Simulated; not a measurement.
**Stack of 1T-MnCl2 under 1T-ZrS2, unshifted in a perpendicular field**

What dipole does a perpendicular field induce in the stack of 1T-MnCl2 under 1T-ZrS2, unshifted, and does the gap follow? A positive field points along +c.

Method: plane-wave DFT, PBE-D3(BJ), built-in PAW, in the first sound run; inputs show where later runs differ.

### 1. The structure

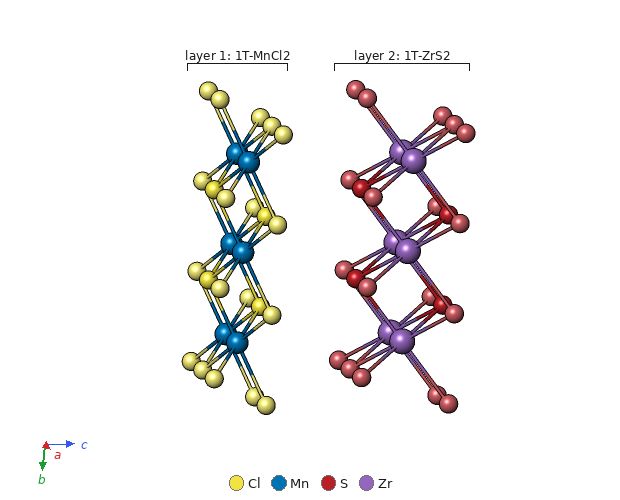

Start, viewed from the side, with the c axis across the page; chlorine yellow, manganese blue, sulfur red, zirconium purple. 1×2×1 cells are drawn. Some periodic images of atoms are drawn too.

The cell holds 6 atoms: 2 Cl, 1 Mn, 2 S and 1 Zr. Cell: a = 3.700 Å, b = 3.700 Å, c = 26.160 Å, α = 90.0°, β = 90.0°, γ = 120.0°. Regions: layer 1: 1T-MnCl2, 3 atoms (2 Cl and 1 Mn); layer 2: 1T-ZrS2, 3 atoms (2 S and 1 Zr). Vacuum lies along c.

### 2. Relaxing the slab

The starting cell is a guess, so the in-plane lattice and the atoms are relaxed first, with the slab cut off from its images along the normal. The program lengthens the vector along the normal by itself, so c and the volume that it reports differ from the typed ones.

Input file input.yaml:

```yaml
crystal:
  lattice:
    - [3.7, 0.0, 0.0]
    - [-1.85, 3.204293994, 0.0]
    - [0.0, 0.0, 26.1595386706]
  atoms:
    - { symbol: Cl, position: [0.6666666667, 0.3333333333, 0.3440427644] }
    - { symbol: Mn, position: [0.0, 0.0, 0.3814810114], spin: 4.0 }
    - { symbol: Cl, position: [0.3333333333, 0.6666666667, 0.4189192584] }
    - { symbol: S, position: [0.6666666667, 0.3333333333, 0.5355115286] }
    - { symbol: Zr, position: [0.0, 0.0, 0.5957343821] }
    - { symbol: S, position: [0.3333333333, 0.6666666667, 0.6559572356] }
  periodic: [true, true, false]
magnetization:
  spin_polarized: true
kpoints:
  mp_grid: { grid: [12, 12, 1] }
hamiltonian:
  xc: pbe
  dispersion: d3bj
scf:
  occupations: { method: fermi_dirac, width: 0.05 }
  convergence: { dr2_threshold: 1.0e-09 }
relax:
  f_tol: 0.004
  max_steps: 90
  cell: {}
output:
  write_potential: true
  write_density: true
  volumetric_format: npy
```

Command:

```
dft run input.yaml --threads 4 --pin off --max-ram 6144MiB --backend cpu --events-out ev --progress --plain --runs-dir out
```

Numbers of over 12 decimals in the logs are rounded to 6 here.

Output:

```text
Warning: crystal.periodic: the lattice vector that does not repeat stood 0.000° off the slab's normal, 26.160 Å along it as the deck builds it. The run solves the slab on a vector along the normal, 40.119 Å long, with every atom where it was (on the deck's vector they left 18.00 Å outside them, and the widest stretch free of ions among them is 3.05 Å). A fractional position that the run reports is one of the run's ce [...]
Warning: relax.cell: scf.convergence.dr2_threshold = 1e-9 eV is looser than the 1.81945629353e-10 eV advised for a relaxation that steers and ends on the stress (1e-10 eV for each atom of the cell: 6, times the square of relax.cell.stress_2d_tol = 0.05 N/m over 18.2 Å (the atoms' height at the walk's start and 5 Å past either face), 2.753e-2 GPa, over a crystal's default 0.05). What an SCF threshold leaves in a stress goes as its square root, and in the free energy as the threshold itself, and one threshold admits the most on a small cell: [figures from the program's tests cut] Set scf.convergence.dr2_threshold to 1.81945629353e-10 eV or tighter. [rest of the remark cut]
crystal.periodic: the lattice vector that does not repeat stood 0.000° off the slab's normal, 26.160 Å along it as the deck builds it. The run solves the slab on a vector along the normal, 40.119 Å long, with every atom where it was (on the deck's vector they left 18.00 Å outside them, and the widest stretch free of ions among them is 3.05 Å). A fractional position that the run reports is one of the run's cell, which [...]
Engine: dft, aarch64-unknown-linux-gnu
Pseudopotentials: kind: paw
Pseudopotential: Cl, paw, valence charge 7, recommended cutoff 420 eV (normal), Cl.paw
Pseudopotential: Mn, paw, valence charge 15, recommended cutoff 420 eV (normal), Mn.paw
Pseudopotential: S, paw, valence charge 6, recommended cutoff 420 eV (normal), S.paw
Pseudopotential: Zr, paw, valence charge 12, recommended cutoff 420 eV (normal), Zr.paw
Functional definition: PBE
  parameter kappa = 0.804
  parameter beta = 0.066725
  exchange = pbe_x(kappa = kappa, mu = beta*pi^2/3)
  correlation = pbe_c(beta = beta)
Crystal: 6 atoms, lattice volume = 475.647 Å³
Basis set: ecut = 420 eV, 9327 PW (Γ), exchange–correlation on 50×50×540 points (8 copies of the dense FFT grid, shifted against one another)
Bands: 35, of which v1, the nominal top of the filled ones, is band 27 counted from 1 (26 counted from 0)
Symmetry: 6 space group operations
Space group: P3m1 (ITA 156), of the structure as read, at distance tolerance 7.8e-5 Å
Magnetic group: BNS 156.49 (UNI 1279), of the structure as read, at distance tolerance 7.8e-5 Å
k-points: 19 of 144 (time reversal used)
Non-local potential: Cl, projectors of the file, l = 0: 2, l = 1: 2, l = 2: 2
Non-local potential: Mn, projectors of the file, l = 0: 3, l = 1: 2, l = 2: 3, l = 3: 1
Non-local potential: S, projectors of the file, l = 0: 2, l = 1: 2, l = 2: 2
Non-local potential: Zr, projectors of the file, l = 0: 3, l = 1: 2, l = 2: 2, l = 3: 2
PAW form: soft (Blöchl's): semilocal exchange-correlation on the pseudo side does not see the compensation charge
PAW one-centre angular grid: Cl, 110 points (default); XC on 64 Gauss nodes
PAW one-centre angular grid: Mn, 590 points (default); XC on 64 Gauss nodes
PAW one-centre angular grid: S, 110 points (default); XC on 64 Gauss nodes
PAW one-centre angular grid: Zr, 590 points (default); XC on 64 Gauss nodes
Starting moments: Σ|m| = 4 μB on 1 of 6 sites
Initial wavefunctions: pseudopotential atomic-orbital guess
Functional: x = pbe(κ = 0.804, μ = 0.219515), c = pbe(β = 0.066725)
SCF iter   1: F=—  HF=-12054.174912 eV  |F-HF|=—  |Δ(HF+E_count)|=         —  Δρ=1.45e-2 (↑1.35e-2 ↓1.45e-2)  dr2=8.52e0  dr2_m=3.67e-1  M=4.589 μB ∫|m|=4.590 μB  β_m=0.30  ethr=3.10e-3  ⟨swp⟩=14.1  Hψ=9332  notcnv=0  defer=2
Mixer restart at iter 1: flushing history
preconditioner: auto → LDOS  [metal: Δε(μ)=0.047 eV  Ē_g=8.860 eV  σ=0.050 eV  W_gap=0.23  n_scr=24 (ndim 8)  ℏωp=10.4 eV  f_vac=0.705  D(μ)=3.90/eV (n_scr^D=14)]
spin=Collinear: LDOS preconditioning applied to the charge; magnetization (m = ρ↑ − ρ↓) channel mixes plain (no charge-response kernel on spin).
SCF iter   2: F=—  HF=-12053.530050 eV  |F-HF|=—  |Δ(HF+E_count)|=   6.45e-1  Δρ=1.09e-2 (↑9.50e-3 ↓1.09e-2)  dr2=2.84e0  dr2_m=2.57e-1  M=4.756 μB ∫|m|=4.757 μB  β_m=0.52  ethr=3.10e-3  ⟨swp⟩=2.9  Hψ=2396  notcnv=0  defer=40
SCF iter   3: F=—  HF=-12053.583533 eV  |F-HF|=—  |Δ(HF+E_count)|=   5.35e-2  Δρ=4.79e-3 (↑2.85e-3 ↓4.79e-3)  dr2=1.20e-1  dr2_m=3.48e-2  M=4.976 μB ∫|m|=4.980 μB  β_m=0.68  ethr=3.10e-3  ⟨swp⟩=4.0  Hψ=3044  notcnv=0  defer=40
SCF iter   4: F=—  HF=-12053.617570 eV  |F-HF|=—  |Δ(HF+E_count)|=         —  Δρ=2.37e-3 (↑2.37e-3 ↓7.86e-4)  dr2=6.28e-2  dr2_m=5.79e-3  M=4.995 μB ∫|m|=4.997 μB  β_m=0.68  ethr=2.27e-4  ⟨swp⟩=3.7  Hψ=3336  notcnv=0  defer=42
SCF iter   5: F=—  HF=-12053.612756 eV  |F-HF|=—  |Δ(HF+E_count)|=   4.81e-3  Δρ=7.34e-4 (↑7.34e-4 ↓6.32e-4)  dr2=6.94e-2  dr2_m=4.87e-4  M=4.988 μB ∫|m|=4.989 μB  β_m=0.56  ethr=1.19e-4  ⟨swp⟩=3.6  Hψ=3248  notcnv=0  defer=42
SCF iter   6: F=—  HF=-12053.607956 eV  |F-HF|=—  |Δ(HF+E_count)|=   4.80e-3  Δρ=5.20e-4 (↑5.20e-4 ↓2.61e-4)  dr2=4.05e-3  dr2_m=3.81e-4  M=4.980 μB ∫|m|=4.981 μB  β_m=0.48  ethr=1.19e-4  ⟨swp⟩=2.2  Hψ=1744  notcnv=0  defer=42
SCF iter   7: F=—  HF=-12053.607720 eV  |F-HF|=—  |Δ(HF+E_count)|=   2.36e-4  Δρ=1.70e-4 (↑1.70e-4 ↓1.15e-4)  dr2=5.97e-4  dr2_m=3.68e-5  M=4.980 μB ∫|m|=4.981 μB  β_m=0.52  ethr=7.63e-6  ⟨swp⟩=2.5  Hψ=2262  notcnv=0  defer=42
SCF iter   8: F=—  HF=-12053.607644 eV  |F-HF|=—  |Δ(HF+E_count)|=   7.62e-5  Δρ=5.21e-5 (↑4.71e-5 ↓5.21e-5)  dr2=1.24e-4  dr2_m=1.67e-6  M=4.979 μB ∫|m|=4.980 μB  β_m=0.54  ethr=1.13e-6  ⟨swp⟩=3.0  Hψ=2637  notcnv=0  defer=42
SCF iter   9: F=—  HF=-12053.607633 eV  |F-HF|=—  |Δ(HF+E_count)|=   1.17e-5  Δρ=1.98e-5 (↑1.71e-5 ↓1.98e-5)  dr2=1.26e-5  dr2_m=4.42e-7  M=4.978 μB ∫|m|=4.979 μB  β_m=0.61  ethr=2.35e-7  ⟨swp⟩=2.2  Hψ=2002  notcnv=0  defer=42
SCF iter  10: F=—  HF=-12053.607638 eV  |F-HF|=—  |Δ(HF+E_count)|=   5.72e-6  Δρ=1.01e-5 (↑1.01e-5 ↓8.27e-6)  dr2=1.18e-6  dr2_m=2.49e-7  M=4.977 μB ∫|m|=4.979 μB  β_m=0.61  ethr=2.38e-8  ⟨swp⟩=2.8  Hψ=2448  notcnv=0  defer=42
SCF iter  11: F=—  HF=-12053.607640 eV  |F-HF|=—  |Δ(HF+E_count)|=   1.83e-6  Δρ=4.64e-6 (↑4.64e-6 ↓3.12e-6)  dr2=1.74e-7  dr2_m=4.73e-8  M=4.978 μB ∫|m|=4.979 μB  β_m=0.58  ethr=2.22e-9  ⟨swp⟩=3.2  Hψ=2640  notcnv=0  defer=42
[...]
relax step   6: F+E_penalty+E_count = -12055.19266405 eV  Δ(F+E_penalty+E_count) = -3.851e-3 eV  max|allowed force component| = 8.814e-3 eV/Å  Δτ_max = 0.0599 Å  P = +0.009 N/m  Ω = 462.563 Å³  energy of the carried Pulay correction = +4.775e-4 eV  fix = [c, alpha, beta]  reactions: c +0.000 N/m  (11 SCF iters, accepted)
[...]
relax step   7: F+E_penalty+E_count = -12055.19276209 eV  Δ(F+E_penalty+E_count) = -9.804e-5 eV  max|allowed force component| = 4.446e-3 eV/Å  Δτ_max = 0.0140 Å  P = -0.010 N/m  Ω = 462.710 Å³  energy of the carried Pulay correction = +4.721e-4 eV  fix = [c, alpha, beta]  reactions: c -0.000 N/m  (9 SCF iters, accepted)
[...]
relax step   8: F+E_penalty+E_count = -12055.19276683 eV  Δ(F+E_penalty+E_count) = -4.741e-6 eV  max|allowed force component| = 7.205e-4 eV/Å  Δτ_max = 0.0019 Å  P = -0.001 N/m  Ω = 462.676 Å³  energy of the carried Pulay correction = +4.733e-4 eV  fix = [c, alpha, beta]  reactions: c -0.000 N/m  (8 SCF iters, accepted)
Initial wavefunctions: pseudopotential atomic-orbital guess (no wavefunctions were taken with the density)
iter 1 solved again at ethr=1.02e-7 eV; its pass at ethr=3.10e-3 eV (dr2=5.41e-5 eV) is discarded
SCF iter   1: F=—  HF=-12055.192251 eV  |F-HF|=—  |Δ(HF+E_count)|=         —  Δρ=1.10e-5 (↑7.04e-6 ↓1.10e-5)  dr2=3.24e-7  dr2_m=9.93e-8  M=5.000 μB ∫|m|=5.000 μB  β_m=0.65  ethr=1.02e-7  ⟨swp⟩=6.3  Hψ=16155  notcnv=0
preconditioner: auto → Resta (q_TF=auto, 1.901 Å⁻¹)  ε∞=2.5  [insulator: Δε(μ)=1.029 eV  Ē_g=8.522 eV  σ=0.050 eV  W_gap=1.00  n_scr=24 (ndim 8)  ℏωp=10.5 eV  f_vac=0.698  D(μ)=0.00/eV (n_scr^D=0)  ε∞_Penn≈2.5  vacuum switching on, ρ_ref=5.3e-3 e/Å³]
spin=Collinear: Resta preconditioning applied to the charge; magnetization (m = ρ↑ − ρ↓) channel mixes plain (no charge-response kernel on spin).
SCF iter   2: F=—  HF=-12055.192305 eV  |F-HF|=—  |Δ(HF+E_count)|=   5.42e-5  Δρ=4.06e-6 (↑4.06e-6 ↓3.79e-6)  dr2=5.94e-8  dr2_m=2.46e-8  M=5.000 μB ∫|m|=5.000 μB  β_m=0.60  ethr=6.12e-10  ⟨swp⟩=3.5  Hψ=3218  notcnv=0
SCF iter   3: F=—  HF=-12055.192305 eV  |F-HF|=—  |Δ(HF+E_count)|=   1.49e-7  Δρ=1.67e-6 (↑5.47e-7 ↓1.67e-6)  dr2=2.57e-8  dr2_m=2.78e-9  M=5.000 μB ∫|m|=5.000 μB  β_m=0.62  ethr=1.12e-10  ⟨swp⟩=2.7  Hψ=2472  notcnv=0
SCF iter   4: F=—  HF=-12055.192305 eV  |F-HF|=—  |Δ(HF+E_count)|=   4.43e-8  Δρ=1.12e-6 (↑1.12e-6 ↓1.07e-6)  dr2=1.76e-8  dr2_m=4.01e-9  M=5.000 μB ∫|m|=5.000 μB  β_m=0.71  ethr=4.84e-11  ⟨swp⟩=2.6  Hψ=2411  notcnv=0
SCF iter   5: F=—  HF=-12055.192305 eV  |F-HF|=—  |Δ(HF+E_count)|=   2.18e-8  Δρ=1.07e-6 (↑1.07e-6 ↓6.13e-7)  dr2=1.18e-8  dr2_m=2.36e-9  M=5.000 μB ∫|m|=5.000 μB  β_m=0.69  ethr=3.33e-11  ⟨swp⟩=3.1  Hψ=2338  notcnv=0
SCF iter   6: F=—  HF=-12055.192305 eV  |F-HF|=—  |Δ(HF+E_count)|=   1.19e-9  Δρ=2.14e-7 (↑2.14e-7 ↓2.12e-7)  dr2=1.00e-9  dr2_m=8.75e-11  M=5.000 μB ∫|m|=5.000 μB  β_m=0.66  ethr=2.23e-11  ⟨swp⟩=2.4  Hψ=1836  notcnv=0
SCF iter   7: F=-12055.192305 eV  HF=-12055.192305 eV  |F-HF|=2.66e-10  |Δ(HF+E_count)|=  7.08e-10  Δρ=1.55e-7 (↑7.34e-8 ↓1.55e-7)  dr2=4.18e-10  dr2_m=1.24e-11  M=5.000 μB ∫|m|=5.000 μB  ethr=1.89e-12  ⟨swp⟩=11.3  Hψ=10411  notcnv=0
SCF 9 converged in 7 iterations: F = -12055.192305 eV  dr2 = 4.18e-10
relax step   9: F+E_penalty+E_count = -12055.19230546 eV  Δ(F+E_penalty+E_count) = +4.614e-4 eV  max|allowed force component| = 7.201e-4 eV/Å  Δτ_max = 0.0000 Å  P = -0.001 N/m  Ω = 462.676 Å³  fix = [c, alpha, beta]  reactions: c -0.000 N/m  stress off target by 1.31e-3 N/m on what of the cell is left free  SCF on the basis re-selected at this cell (its energy is not comparable with the rows above)  (7 SCF iters)
basis re-selected at this cell: Δ(F+E_penalty+E_count) = +4.614e-4 eV, ΔP = -0.000 N/m vs the last step (what re-selecting the basis moved, of the pressure what is left beyond the Pulay correction that the steps carried, after the strain that the cell walked since its last selection, with what the two solves' SCF thresholds leave and, on support functions, any second-order correction that the steps lacked; it is no m [...]
WARN: The output density's exchange-correlation potential varies sharply where the density is thin. Do not read a vacuum level from v_tot or v_xc, or from such a field of the output density. On a cell that repeats whose density bears no net charge and no dipole along the vacuum's axis use v_es (v_loc + v_h of the components); under efield.dipole_correction with no amplitude use v_es + v_field, which holds any externa [...]
SCF converged after 7 iterations
Magnetization: 5.0000 μB (29.0000 up, 24.0000 down)
Absolute magnetization: 5.0005 μB (∫|ρ↑−ρ↓|, with the PAW one-centre terms)
Spin contamination: 0.0060 ħ² per cell (⟨S²⟩ above its minimum at these occupations)
Per-site moments (μB) at R_I (Å): [(0.120172, 1.044388), (4.360085, 1.041859), (0.119652, 1.041859), (0.000588611, 1.056098), (0.00163333, 1.056098), (0.000485272, 1.056912)]
Free energy (F): -12055.192305 eV
Harris-Foulkes:  -12055.192305 eV  (|F-HF|=2.66e-10)
Internal energy: -12055.192302 eV  (E = F + TS)
E sigma→0 (E₀):  -12055.192304 eV
Entropy (-TS):   -0.000003 eV (-0.001 meV/atom)
Fermi energy:    -5.780043 eV
--- Per-component energies (eV) ---
  E_band       = -1216.713168
  E_kinetic    = 1167.797188
  E_local      = -147179.233221  (includes V_loc(G=0)·N_el)
  E_nonlocal   = 446.133703
  E_hartree    = 72747.303870
  E_xc         = -681.403061
  E_vxc        = -751.908684  (∫ρ·V_xc dr)
  E_paw        = -6780.742201  (= ΣΔE_a)
  E_vpaw       = -394.110663  (= ΣTr[D̂ρ^β])
  E_aug_tail   = 0.000195  (compensation charges beyond the density's cutoff)
  E_ewald      = 68226.488547
  E_disp       = -1.537322  (pairwise vdW)
  E_smearing   = -0.000003  (= −TS)
  E_closure    = 0.000000  (closes the sum)
  Σ components = -12055.192305   (vs F -12055.192305, Δ=0.00e0)
--- Forces (eV/Å), atoms counted from 1 ---
  atom   1  Cl     0.00000000     0.00000000    -0.00012937
  atom   2  Mn    -0.00000000     0.00000000     0.00072039
  atom   3  Cl     0.00000000    -0.00000000    -0.00054056
  atom   4  S      0.00000000    -0.00000000    -0.00015647
  atom   5  Zr    -0.00000000    -0.00000000    -0.00022479
  atom   6  S      0.00000000     0.00000000     0.00033236
  max |Σ_I F_I| component: 1.56e-6 eV/Å
--- 2D stress c σ (N/m, compression-positive) ---
       -0.001314       0.000000      -0.000000
       -0.000000      -0.001314       0.000000
       -0.000000       0.000000      -0.000000
  P = ½ c Tr σ = -0.0013 N/m
--- Band table (eV; the first three rows and the last of 38) ---
  k-point 0 ↑: bands = [... 23 lower, -7.9759, -7.1165, -6.3991, -6.3991, -6.3005, -6.3005, -4.6935, -4.6935, ... 4 higher]
  k-point 1 ↑: bands = [... 23 lower, -7.8671, -6.9935, -6.8526, -6.5969, -6.4314, -6.3374, -4.6251, -4.4435, ... 4 higher]
  k-point 2 ↑: bands = [... 23 lower, -7.8067, -7.7309, -6.9621, -6.8948, -6.5704, -6.4009, -4.6913, -3.9562, ... 4 higher]
  k-point 18 ↓: bands = [... 23 lower, -7.9625, -4.0096, -3.9334, -3.8282, -3.8274, -3.2745, -3.2131, -3.1114, ... 4 higher]
  the weakly bound empty levels are not read free of the cell's end (no_gap_told)
--- Relaxed structure (8 steps of the walk, 8 accepted, 1 SCFs on fresh bases) ---
  F+E_penalty+E_count = -12055.19230546 eV   max|allowed force component| = 7.201e-4 eV/Å   (the final SCF, on the basis selected at the relaxed cell)
  cell:  # Å, volume = 462.6757 Å³
    - [3.649199, 0.0, 0]
    - [-1.824600, 3.160299, 0]
    - [0, 0, 40.119077]
  atoms:
    - { symbol: Cl, position: [0.666667, 0.333333, 0.211242] }
    - { symbol: Mn, position: [0, 0, 0.246239] }
    - { symbol: Cl, position: [0.333333, 0.666667, 0.280960] }
    - { symbol: S, position: [0.666667, 0.333333, 0.354757] }
    - { symbol: Zr, position: [0, 0, 0.391015] }
    - { symbol: S, position: [0.333333, 0.666667, 0.427359] }
```

The job ended after 2.9 min (4 threads of Arm Neoverse V2, shared host; peak memory 1.1 GiB).

The steps of the relaxation:

```
step  energy less that of the first step (eV)  largest force component (eV/Å)  volume (Å³)
   1                                   0.0000                          3.6576       475.65
   2                                  -1.2829                          1.4521       478.07
   3                                  -1.5623                          0.2576       459.59
   4                                  -1.5799                          0.1830       463.50
   5                                  -1.5812                          0.1168       461.12
   6                                  -1.5850                          0.0088       462.56
   7                                  -1.5851                          0.0044       462.71
   8                                  -1.5851                          0.0007       462.68
  9*                                  -1.5847                          0.0007       462.68
```

Relaxation steps marked * repeat the geometry before them on a plane-wave basis chosen anew for their cell, so energy and pressure can jump there.

Forces are held to the 6 operations that the run works with; a distortion that breaks them can't arise in this run.

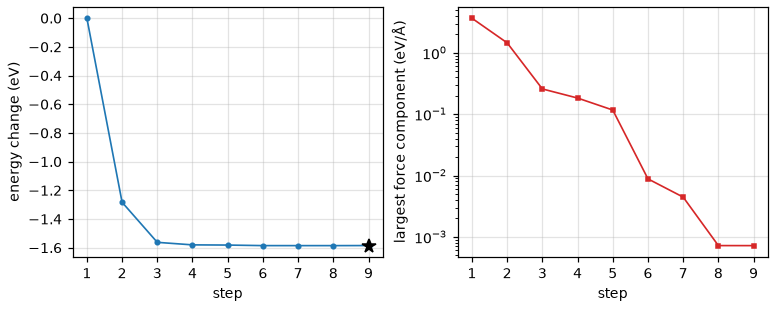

Energy and largest force along the relaxation. Stars mark steps on a basis chosen anew.

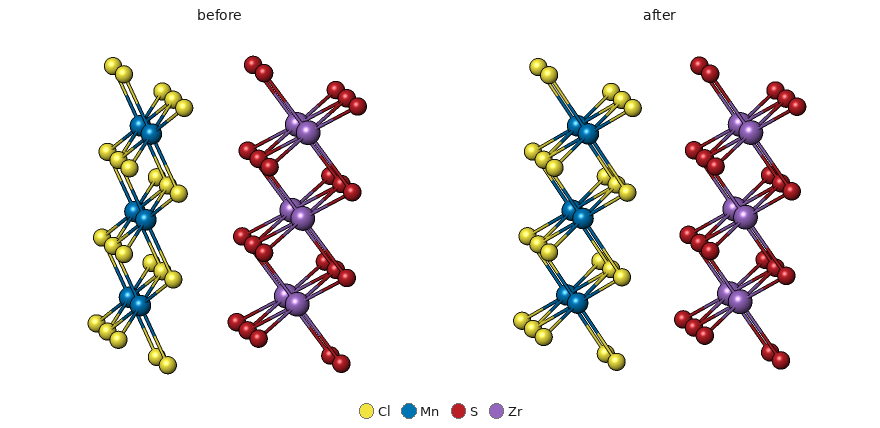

Before and after, at one scale.

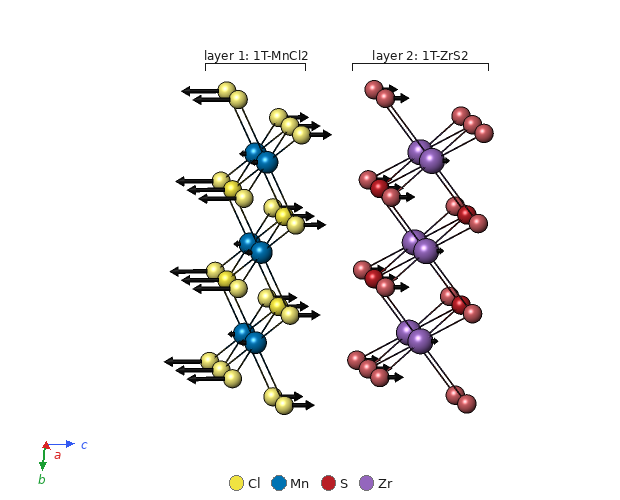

Displacements in the relaxation, exaggerated, measured against the changing cell; the longest in the cell stands for 0.53 Å. 1×2×1 cells are drawn. Some periodic images of atoms are drawn too.

```csv
cell as run,before,after,change
a (Å),3.700,3.649,-1.4 %
b (Å),3.700,3.649,-1.4 %
```

The atoms that moved most (Å, along periodic axes as changes of fractional coordinates times the final cell, across vacuum about the mean position):

```
atom     dx     dy      dz  length
 Cl1  0.000  0.000  -0.525   0.525
 Cl3  0.000  0.000   0.313   0.313
  S4  0.000  0.000   0.224   0.224
 Zr5  0.000  0.000   0.103   0.103
 Mn2  0.000  0.000  -0.100   0.100
  S6  0.000  0.000  -0.014   0.014
```

Final coordinates:

```xyz
6
Lattice="3.6492 0.0000 0.0000 -1.8246 3.1603 0.0000 0.0000 0.0000 40.1191" Properties=species:S:1:pos:R:3
Cl    1.8246    1.0534    8.4748
Mn    0.0000    0.0000    9.8789
Cl    0.0000    2.1069   11.2719
S     1.8246    1.0534   14.2325
Zr    0.0000    0.0000   15.6872
S     0.0000    2.1069   17.1453
```

Numbers from this step:

```yaml
total_moment: 5.000 μB
site_moments: 0.1202, 4.360, 0.1197, 5.89e-4, 0.001633, 4.85e-4 μB
```

Site moment by atom:

| atom | site moment (μB) |
| --- | --- |
| Cl1 | 0.12 |
| Mn2 | 4.36 |
| Cl3 | 0.12 |
| S4 | 0.00 |
| Zr5 | 0.00 |
| S6 | 0.00 |

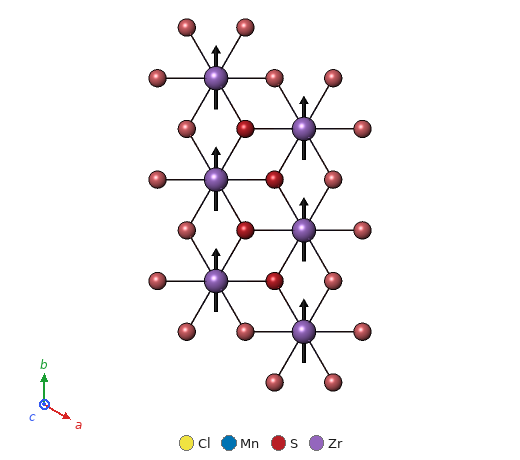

Site moment as arrows, the longest 4.36 μB. Up and down stand for the sign. Arrows give size and sign along the axis of quantisation, drawn up and down the page. Cl and Mn lie hidden behind other atoms in this view. 1×2×1 cells are drawn. Some periodic images of atoms are drawn too.

The lattice constant a goes from 3.700 to 3.649 Å.

(Continued in part 2 of 3.)

[Logs are printed without paths, hosts, clocks, repeated set-up lines and the standing remarks that a program may print on its own settings, such as how far it seeks lower states.]

[Hosts, paths, dates, database ids (printed as entryN), source tags and the programs' standing remarks are cut or masked in the printed files.]

[Maps of the electrostatic potential energy from the program leave out the sawtooth potential of an applied field or a dipole correction, so their vacuum need not be flat; planar profiles and work functions include it.]
